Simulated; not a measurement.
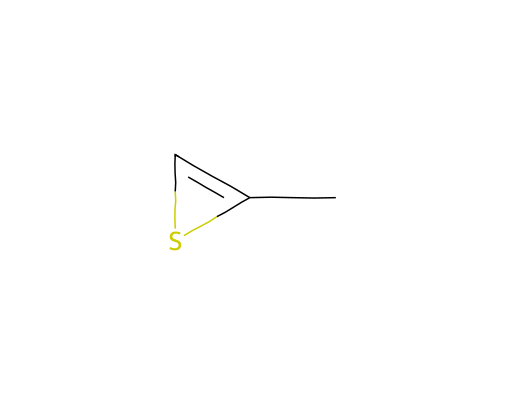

> Write the SMILES.

CC1=CS1

> Give the formula, hydrogens included.

C3H4S.

> An optimisation with PBE0-D4/def2-TZVP gave a structure of which point group?

Cs.

More results for the same structure follow; atom numbers are the same in all pictures, views and colours differ. Computed geometry: PBE0-D4/def2-TZVP optimisation.

**Electronic properties**

Level of theory: RKS r2SCAN-D4/def2-TZVPP.

Predict the main results.

- dipole moment: 2.93 D
- HOMO energy (Kohn–Sham orbital): −4.31 eV
- LUMO energy (Kohn–Sham orbital): −0.93 eV
- HOMO–LUMO gap: 3.38 eV
- dispersion correction: −3.6 kJ/mol

**Vibrations**

Harmonic vibrations computed with RKS PBE0-D4/def2-TZVP at a stationary point of the same level.

> How many vibrational modes are there, and where do they lie?

18 modes: 189, 265, 301, 476, 679, 689, 911, 978, 1043, 1055, 1394, 1454, 1466, 1912, 3045, 3112, 3136, 3323 cm⁻¹.

**Charges**

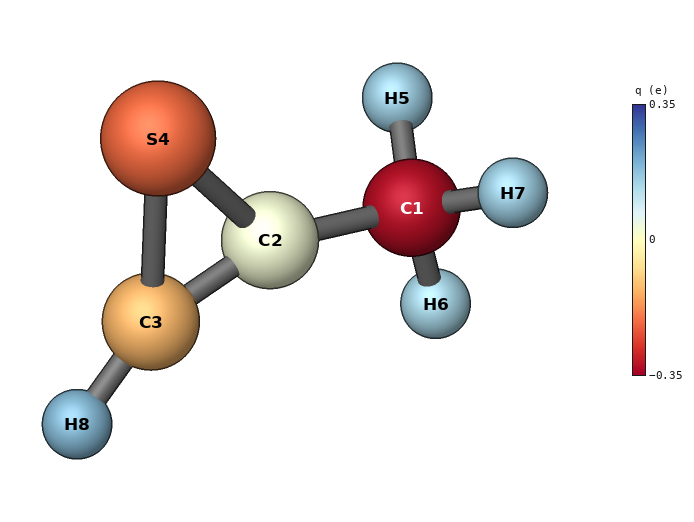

Atoms are coloured by their Mulliken charges. Method: RKS PBE0-D4/def2-TZVP.

List the Mulliken charges.

```csv
atom,value (e)
C1,−0.32
C2,0.03
C3,−0.12
S4,−0.21
H5,0.15
H6,0.14
H7,0.15
H8,0.18
```

Mulliken values depend strongly on the basis set and can even reverse the polarity of a bond.

Wall times with 8 atoms in the input: r2SCAN-D4/def2-TZVPP single point, 4 s; PBE0-D4/def2-TZVP relaxation, 21 s; PBE0-D4/def2-TZVP vibrational analysis, 80 s. They ran on 2 threads of Arm Neoverse V2. Launch command: `dft run in.yaml --threads 2 --pin off --events-out ev --progress --plain --max-ram 4352MiB`. The times give a sense of scale, and aren't a controlled comparison. The hosts were shared, and the program was a development build.
